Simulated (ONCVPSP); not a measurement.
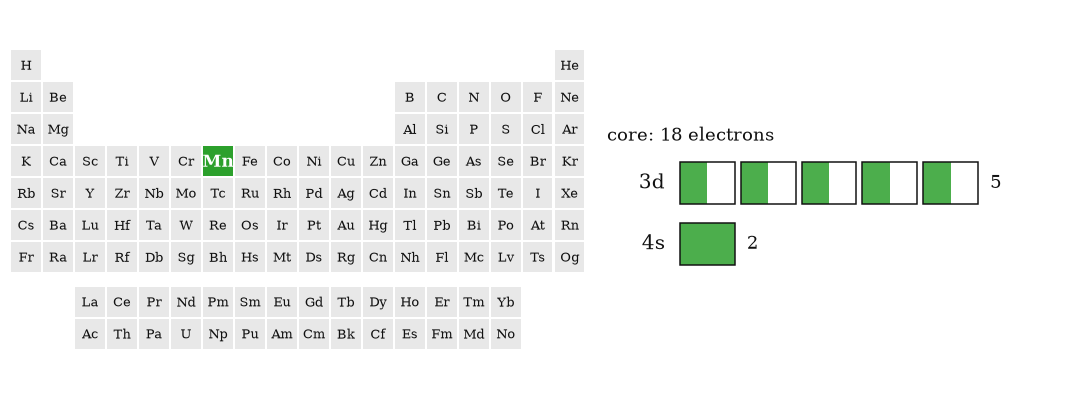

Left, the place of manganese in the periodic table; right, the valence shells of the reference configuration: a box for each of the 2l + 1 orbitals, shaded by the share of the shell that is filled, with the electron count at the right.

Mn: pseudopotential generation (part 1 of 2)

Manganese (Mn, Z = 25), core [Ar], reference valence 3d5 4s2, valence charge 7. Computed at this level: ONCV potential, PBEsol, fully relativistic, made with ONCVPSP 4.0.1.

## Results in brief

- outcome: generated, with a ghost state
- cutoffs needed: 51 Ha and 103 Ha (the cutoffs at which the residual kinetic energy of the hardest occupied pseudo-wave falls to 1 and 0.1 mHa per electron)
- ghost test: GHOST(-) flagged for s at -55.7 eV; GHOST(+) flagged for p3/2 at 187.9 eV, p1/2 at 189.7 eV
- largest excitation error: -133 meV (all-electron minus pseudo) for 3d4 4s0, out of 4 test configurations
- rms error of d²Exc/dni dnj: 15.35 mHa without and 8.50 mHa with the model core
- range over which the phases arctan(r R′/R) at the test radius agree within 0.05 rad (a looser test near the poles than one of phase shifts): s: up to about 2.4 Ha; p3/2: from about -1.7 Ha upwards; p1/2: from about -1.8 Ha upwards; d5/2: over the whole range computed; d3/2: over the whole range computed; f7/2: not judged, local potential alone; f5/2: not judged, local potential alone
- hardware: 1 CPU thread, shared host
- wall time: 7.4 s

## Notes

The potential has a bound ghost state, so it can't be used as it stands. Warnings of the program, in the generation or the tests: wellstate: moderately localized bound state found for n= 4 l= 1.

## Input file
```
# ATOM AND REFERENCE CONFIGURATION
# atsym  z   nc   nv     iexc    psfile
  Mn 25.00    5    2  -116133      upf
#
#   n    l    f
    1    0    2.00
    2    0    2.00
    2    1    6.00
    3    0    2.00
    3    1    6.00
    3    2    5.00
    4    0    2.00
#
# PSEUDOPOTENTIAL AND OPTIMIZATION
# lmax
    2
#
#   l,   rc,      ep,       ncon, nbas, qcut
    0    2.35    0.00    3    7    3.10
    1    2.35    0.32    4    7    3.70
    2    1.30    0.00    5   10   10.50
#
# LOCAL POTENTIAL
# lloc, lpopt,  rc(5),   dvloc0
    4    5    0.90    6.00
#
# VANDERBILT-KLEINMAN-BYLANDER PROJECTORs
# l, nproj, debl
    0    2    0.50
    1    3    3.20
    2    2    1.30
#
# MODEL CORE CHARGE
# icmod, fcfact, rcfact
    2    0.35    0.75
#
# LOG DERIVATIVE ANALYSIS
# epsh1, epsh2, depsh
   -2.00    5.00    0.02
#
# OUTPUT GRID
# rlmax, drl
    6.00    0.01
#
# TEST CONFIGURATIONS
# ncnf
    4
# nvcnf
#   n    l    f
    2
    3    2    5.00
    4    0    1.00
#
    2
    3    2    5.00
    4    0    0.00
#
    2
    3    2    4.00
    4    0    0.00
#
    3
    3    2    5.00
    4    0    0.00
    4    1    1.00
#
```

Command:
```bash
oncvpspr.x < Mn.dat > Mn.out
```

## Output (extracts)
```
ONCVPSP  (Optimized Norm-Conservinng Vanderbilt PSeudopotential)
relativistic version 4.0.1

#   n    l    f        energy (Ha)
    1    0    2.00    -2.3597925D+02
    2    0    2.00    -2.7301315D+01
    2    1    6.00    -2.3009389D+01    -2.3392056D+01
    3    0    2.00    -3.1466991D+00
    3    1    6.00    -1.9863033D+00    -2.0330731D+00
    3    2    5.00    -2.4796573D-01    -2.5230682D-01
    4    0    2.00    -1.8832154D-01

Reference configufation results
  iterations    29
  all-electron total energy (Ha)   -1.15718468D+03

Begin loop to  construct optimized pseudo wave functions
and semi-local pseudopoentials for all angular momenta

   Wellstate for l =  0  n =  5 kap= -1
     eigenvalue =   0.3117
     asymptotic potential =   0.8117
     half-point radius =  6.4419

Calculating optimized projector #   1

 for l=   0

    Fraction of norm inside rc  0.294072
    Optimizing pswf for qcut=   3.09 a_B^-1,  ecut=   4.78 Ha
    Residual kinetic energy error=  1.39D-04 Ha

    Energy error per electron        Cutoff
         Ha          eV             Ha
         0.01000     0.27211        2.23
         0.00100     0.02721        3.66
         0.00010     0.00272        5.72
         0.00001     0.00027       22.43

Calculating optimized projector #   2

 for l=   0

    Fraction of norm inside rc  0.181038
    Optimizing pswf for qcut=   3.09 a_B^-1,  ecut=   4.78 Ha
    Residual kinetic energy error=  2.40D-04 Ha

    Energy error per electron        Cutoff
         Ha          eV             Ha
         0.01000     0.27211        2.59
         0.00100     0.02721        3.96
         0.00010     0.00272        6.47
         0.00001     0.00027       31.40

WARNING wellstate: moderately localized bound state found for n= 4 l=  1
WARNING scattering state with energy  0.05000000
WARNING will be used for the first projector

   Wellstate for l =  1  n =  4 kap= -2
     eigenvalue =   0.0500
     asymptotic potential =   0.5500
     half-point radius =  4.6607

   Wellstate for l =  1  n =  6 kap= -2
     eigenvalue =   3.2500
     asymptotic potential =   3.7500
     half-point radius =  3.6566

   Wellstate for l =  1  n =  8 kap= -2
     eigenvalue =   6.4500
     asymptotic potential =   6.9500
     half-point radius =  4.0768

Calculating optimized projector #   1

 for l=   1

    Fraction of norm inside rc  0.240556
    Optimizing pswf for qcut=   3.70 a_B^-1,  ecut=   6.83 Ha
    Residual kinetic energy error=  4.59D-05 Ha

    Energy error per electron        Cutoff
         Ha          eV             Ha
         0.01000     0.27211        0.99
         0.00100     0.02721        3.16
         0.00010     0.00272        5.10
         0.00001     0.00027       23.74

Calculating optimized projector #   2

 for l=   1

    Fraction of norm inside rc  0.187559
    Optimizing pswf for qcut=   3.70 a_B^-1,  ecut=   6.83 Ha
    Residual kinetic energy error=  2.39D-02 Ha

    Energy error per electron        Cutoff
         Ha          eV             Ha
         0.01000     0.27211        7.90
         0.00100     0.02721       25.41
         0.00010     0.00272       37.32
         0.00001     0.00027       50.15

Calculating optimized projector #   3

 for l=   1

    Fraction of norm inside rc  0.127528
    Optimizing pswf for qcut=   3.70 a_B^-1,  ecut=   6.83 Ha
    Residual kinetic energy error=  1.53D-01 Ha

    Energy error per electron        Cutoff
         Ha          eV             Ha
         0.01000     0.27211       37.91
         0.00100     0.02721       48.19
         0.00010     0.00272       55.35
         0.00001     0.00027       79.90

   Wellstate for l =  1  n =  4 kap=  1
     eigenvalue =   0.3200

   Wellstate for l =  1  n =  6 kap=  1
     eigenvalue =   3.2464

   Wellstate for l =  1  n =  8 kap=  1
     eigenvalue =   6.4425

Calculating optimized projector #   1

 for l=   1

    Fraction of norm inside rc  0.246014
    Optimizing pswf for qcut=   3.70 a_B^-1,  ecut=   6.83 Ha
    Residual kinetic energy error=  3.11D-05 Ha

    Energy error per electron        Cutoff
         Ha          eV             Ha
         0.01000     0.27211        1.00
         0.00100     0.02721        3.25
         0.00010     0.00272        5.11
         0.00001     0.00027       22.45

Calculating optimized projector #   2

 for l=   1

    Fraction of norm inside rc  0.189607
    Optimizing pswf for qcut=   3.70 a_B^-1,  ecut=   6.83 Ha
    Residual kinetic energy error=  2.46D-02 Ha

    Energy error per electron        Cutoff
         Ha          eV             Ha
         0.01000     0.27211        7.79
         0.00100     0.02721       19.52
         0.00010     0.00272       36.58
         0.00001     0.00027       48.47

Calculating optimized projector #   3

 for l=   1

    Fraction of norm inside rc  0.128194
    Optimizing pswf for qcut=   3.70 a_B^-1,  ecut=   6.83 Ha
    Residual kinetic energy error=  1.50D-01 Ha

    Energy error per electron        Cutoff
         Ha          eV             Ha
         0.01000     0.27211       36.35
         0.00100     0.02721       47.86
         0.00010     0.00272       54.80
         0.00001     0.00027       79.01

   Wellstate for l =  2  n =  4 kap= -3
     eigenvalue =   1.0520
     asymptotic potential =   1.5520
     half-point radius =  2.8969

Calculating optimized projector #   1

 for l=   2

    Fraction of norm inside rc  0.648022
    Optimizing pswf for qcut=  10.51 a_B^-1,  ecut=  55.22 Ha
    Residual kinetic energy error=  2.88D-04 Ha

    Energy error per electron        Cutoff
         Ha          eV             Ha
         0.01000     0.27211       42.71
         0.00100     0.02721       50.86
         0.00010     0.00272      101.80
         0.00001     0.00027      218.04

Calculating optimized projector #   2

 for l=   2

    Fraction of norm inside rc  0.139553
    Optimizing pswf for qcut=  10.51 a_B^-1,  ecut=  55.22 Ha
    Residual kinetic energy error=  2.78D-04 Ha

    Energy error per electron        Cutoff
         Ha          eV             Ha
         0.01000     0.27211       41.83
         0.00100     0.02721       50.95
         0.00010     0.00272       68.00
         0.00001     0.00027      154.20

   Wellstate for l =  2  n =  4 kap=  2
     eigenvalue =   1.0477

Calculating optimized projector #   1

 for l=   2

    Fraction of norm inside rc  0.651420
    Optimizing pswf for qcut=  10.51 a_B^-1,  ecut=  55.22 Ha
    Residual kinetic energy error=  2.92D-04 Ha

    Energy error per electron        Cutoff
         Ha          eV             Ha
         0.01000     0.27211       42.77
         0.00100     0.02721       50.92
         0.00010     0.00272      102.54
         0.00001     0.00027      218.40

Calculating optimized projector #   2

 for l=   2

    Fraction of norm inside rc  0.138975
    Optimizing pswf for qcut=  10.51 a_B^-1,  ecut=  55.22 Ha
    Residual kinetic energy error=  2.81D-04 Ha

    Energy error per electron        Cutoff
         Ha          eV             Ha
         0.01000     0.27211       41.87
         0.00100     0.02721       50.99
         0.00010     0.00272       68.40
         0.00001     0.00027      154.78

Construct Vanderbilt / Kleinmman-Bylander projectors

B matrix Hermiticity error, ll=  0  kap= -1
   1   2    1.4329D-05

  Orthonormal projector coefficients  5.2379E+00  3.5686E-01

B matrix Hermiticity error, ll=  1  kap= -2
   1   2   -1.1997D-04
   1   3   -6.9607D-05
   2   3   -1.9276D-04

  Orthonormal projector coefficients  1.0547E+01  3.6685E+00  5.1951E-01

B matrix Hermiticity error, ll=  1  kap=  1
   1   2   -1.2021D-04
   1   3   -6.9284D-05
   2   3   -1.9478D-04

  Orthonormal projector coefficients  9.9874E+00  3.4272E+00  4.8424E-01

B matrix Hermiticity error, ll=  2  kap= -3
   1   2    1.4285D-04

  Orthonormal projector coefficients -1.0166E+01 -2.9756E+00

B matrix Hermiticity error, ll=  2  kap=  2
   1   2    1.4357D-04

  Orthonormal projector coefficients -1.0193E+01 -2.9866E+00

 Orthonormal scalar projector coefficients, l =  1
  1.0355E+01  3.5907E+00  5.0785E-01  2.3656E-03  4.7171E-04  3.9391E-07

 Orthonormal spin-orbit projector coefficients, l =  1
  5.8771E-01 -8.6178E-02  7.5604E-02 -3.1842E-02  1.2108E-02 -4.4978E-05

 Orthonormal scalar projector coefficients, l =  2
 -1.0177E+01 -2.9800E+00 -1.7364E-06 -7.3653E-08

 Orthonormal spin-orbit projector coefficients, l =  2
  1.1413E-02  4.6845E-03 -8.5812E-04 -3.7573E-05

Model core correction analysis
  based on d2Exc/dn_idn_j

d2excae - all-electron derivatives

   -2.209243D-02   -6.816400D-03
   -6.814879D-03   -2.823051D-02

d2excps - pseudofunction derivatives with no core correction

   -5.245347D-02   -9.003314D-03
   -9.001305D-03   -3.162744D-02

rms 2nd derivative error    1.535330E-02

amplitude prefactor, scale prefactor
    6.0656    1.2666

d2excps - pseudofunction derivatives with core correction

   -3.868967D-02   -8.038324D-03
   -8.036162D-03   -3.152105D-02

rms 2nd derivative error    8.504124E-03

Pseudoatom total energy  -14.757309

Diagnostic tests using Vanderbilt-Kleinman-Bylander pseudopotentials
  relativistic with J = L +/- 1/2 projectors

   l  kap   rcore       rmatch      e in        delta e    norm test   slope test

   0  -1   2.3566135   2.4281654  -0.1883215   0.0000103   1.0000259   0.9992009
   0  -1   2.3566135   2.4281654   0.3116785   0.0000563   1.0000563   1.0000563

   1  -2   2.3566135   2.4281654   0.0500000   0.0000013   1.0000559   1.0000559
   1   1   2.3566135   2.4281654   0.0463906   0.0000019   1.0000557   1.0000557
   1  -2   2.3566135   2.4281654   3.2500000   0.0000431   1.0001748   1.0001748
   1   1   2.3566135   2.4281654   3.2424634   0.0000442   1.0001734   1.0001734
   1  -2   2.3566135   2.4281654   6.4500000   0.0000171   1.0005671   1.0005671
   1   1   2.3566135   2.4281654   6.4443355   0.0000154   1.0005328   1.0005328

   2  -3   1.3034317   1.3430067  -0.2479657  -0.0000100   1.0000858   1.0001207
   2   2   1.3034317   1.3430067  -0.2523068   0.0000106   1.0000974   1.0000595
   2  -3   1.3034317   1.3430067   1.0520343  -0.0000017   1.0002348   1.0002348
   2   2   1.3034317   1.3430067   1.0503313  -0.0000015   1.0002347   1.0002347

Diagnostic tests using Vanderbilt-Kleinman-Bylander pseudopotentials
  relativistic with scalar and spin-orbit non-local projectors

   l  kap   rcore       rmatch      e in        delta e    norm test   slope test

   0  -1   2.3566135   2.4281654  -0.1883215   0.0000103   1.0000259   0.9992009
   0  -1   2.3566135   2.4281654   0.3116785   0.0000563   1.0000563   1.0000563

   1  -2   2.3566135   2.4281654   0.0500000  -0.0000158   1.0000526   1.0000526
   1   1   2.3566135   2.4281654   0.0463906  -0.0000156   1.0000523   1.0000523
   1  -2   2.3566135   2.4281654   3.2500000  -0.0000722   1.0002120   1.0002120
   1   1   2.3566135   2.4281654   3.2424634  -0.0000737   1.0002109   1.0002109
   1  -2   2.3566135   2.4281654   6.4500000  -0.0000367   1.0004095   1.0004095
   1   1   2.3566135   2.4281654   6.4443355  -0.0000477   1.0003855   1.0003855

   2  -3   1.3034317   1.3430067  -0.2479657  -0.0000100   1.0000858   1.0001209
   2   2   1.3034317   1.3430067  -0.2523068   0.0000107   1.0000974   1.0000597
   2  -3   1.3034317   1.3430067   1.0520343  -0.0000016   1.0002348   1.0002348
   2   2   1.3034317   1.3430067   1.0503313  -0.0000014   1.0002348   1.0002348

Ghost test for J = L + 1/2

 Testing for bound ghosts
   n   l    E NL Schr. Eq   E Basis Diag.   E Cutoff

       0                       -2.046814     33.55  WARNING - GHOST(-)
   1   0       -0.188311       -0.183300     33.55

   2   1       -0.049040       -0.022896     54.04

   3   2       -0.247976       -0.238699    326.09

 Testing for highly-localized positive-energy ghosts
       l    <radius>/rc     E Basis Diag.   E Cutoff

       1        0.309329        6.904542     54.04  WARNING - GHOST(+)

Ghost test for J = L - 1/2

 Testing for bound ghosts
   n   l    E NL Schr. Eq   E Basis Diag.   E Cutoff

       0                       -2.046814     33.55  WARNING - GHOST(-)
   1   0       -0.188311       -0.183300     33.55

   2   1       -0.050543       -0.025253     54.04

   3   2       -0.252296       -0.243259    326.09

 Testing for highly-localized positive-energy ghosts
       l    <radius>/rc     E Basis Diag.   E Cutoff

       1        0.314006        6.971948     54.04  WARNING - GHOST(+)

Test configuration 0
```

(Continued in part 2.)
